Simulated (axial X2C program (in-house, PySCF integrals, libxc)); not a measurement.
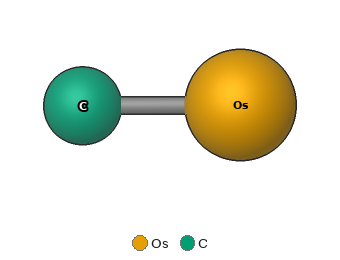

**Figure 1.** The molecule at the reference distance of 1.663 Å.

**Relativistic diatomic calculation, with input and output: OsC⁻**

- system: OsC⁻, single determinant with Ω = 3/2 (not the lowest found).
- method: PBE0, two-component X2C with atomic mean-field Coulomb and Gaunt terms, Os dyall-acv3z, C dyall-av3z (cores contracted) (axial X2C program (in-house, PySCF integrals, libxc))

**Input file**
```
{"zs": [76, 6], "q": -1, "bas": ["dyall-acv3z", "dyall-av3z"], "levels": ["PBE0", "HF", "PBE"], "cc": true, "r0": 1.83, "thr": -2.0, "nmax": 90, "npts": 10, "nst": 2, "ntry": 6}
```

The line is the task of a batch: nuclear charges, charge, bases, the levels to run, a first guess of the distance and further settings. This report covers PBE0 with spin-orbit coupling. The log is that of the reference distance 1.663 Å, started from orbitals converged before.

Launched within a batch (the task file carries these settings):
```bash
python <driver script> task.json out
```

**Log**
```
two-component X2C + atomic mean field  PBE0
basis functions 245  fitting functions 1225  grid points 5078
iter        total energy     max residual
   1     -17293.500381845     2.19e-05
   2     -17293.500381838     4.78e-05
   3     -17293.500381860     9.35e-06
   4     -17293.500381864     7.11e-06
   5     -17293.500381868     5.97e-06
   6     -17293.500381872     1.27e-06
   7     -17293.500381872     8.27e-07
converged
one-electron -24007.72154668  Coulomb 6934.53817081  exact exchange -86.09378799  xc functional -263.92494778  nuclear repulsion 145.10210955  atomic mean-field constant -15.40037977
```

**The points of the curve**

```tsv
R (Å)	E (hartree)	dipole (D; origin at the first atom, positive when the second is positive)	highest filled (eV)	lowest empty (eV)
1.563	−17293.489272	−1.93	0.20	1.97
1.613	−17293.498027	−2.27	0.22	1.97
1.663	−17293.500382	−2.57	0.24	1.97
1.721	−17293.496943	−2.88	0.26	1.96
1.779	−17293.488629	−3.15	0.29	1.96
```

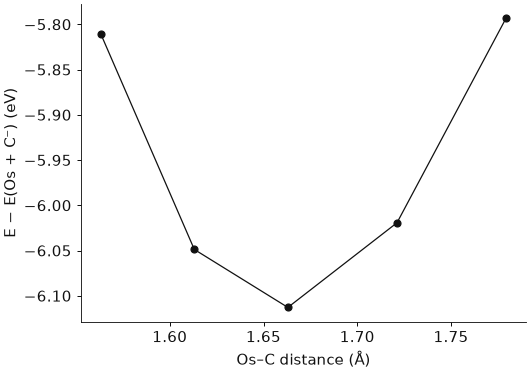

**Figure 2.** Energy at 5 bond lengths, for one set of occupations held fixed; the line joins the points. A polynomial of degree 3 through 5 points gives rₑ = 1.659 Å, ωₑ = 1147 cm⁻¹ and Bₑ = 0.5420 cm⁻¹. The minimum lies 6.11 eV below Os + C⁻, each computed as one determinant at the same level.

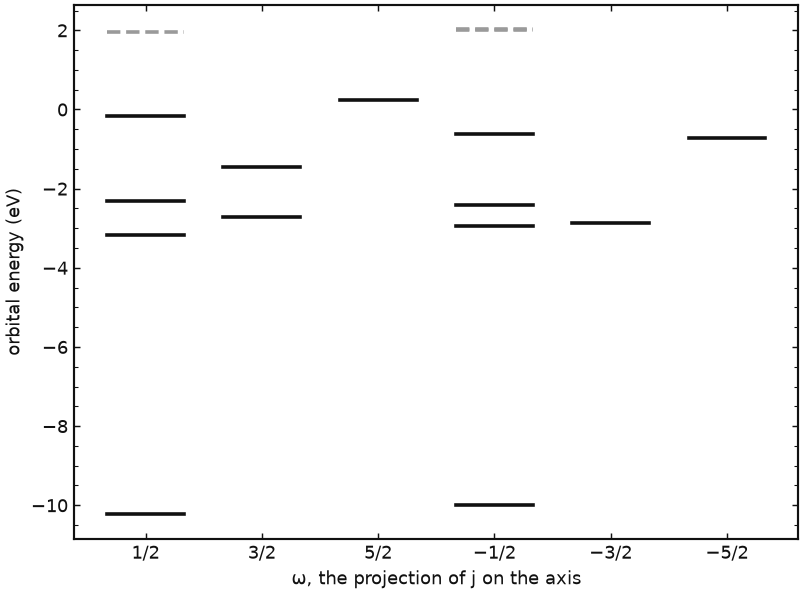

**Figure 3.** Orbital energies near the frontier at 1.66 Å, filled (solid) and empty (dashed). The highest filled spinor (5/2; 94 % Os d, 3 % C d) lies at 0.24 eV, the lowest empty one (1/2; 97 % Os p, 2 % Os s) at 1.97 eV. A filled level above zero is held only by the finite basis .

**Results in brief**

| quantity | value |
| --- | --- |
| outcome | converged; a filled level lies above zero |
| bond length rₑ | 1.659 Å |
| ωₑ | 1147 cm⁻¹ |
| energy at the minimum | −17293.50038 hartree |
| depth below the fragments | 6.11 eV |
| hardware | 1 thread of Arm Neoverse V1, 24 GiB of memory available, shared host |
| wall time | 7.9 s |

**Notes**

The highest filled level (PBE0, up to 0.29 eV) lies above zero. That is common for anions, where the functional's self-interaction leaves the outer electrons unbound; only the finite basis holds them, so such levels depend on it. Caveats: 5 of the 10 points asked for were kept.
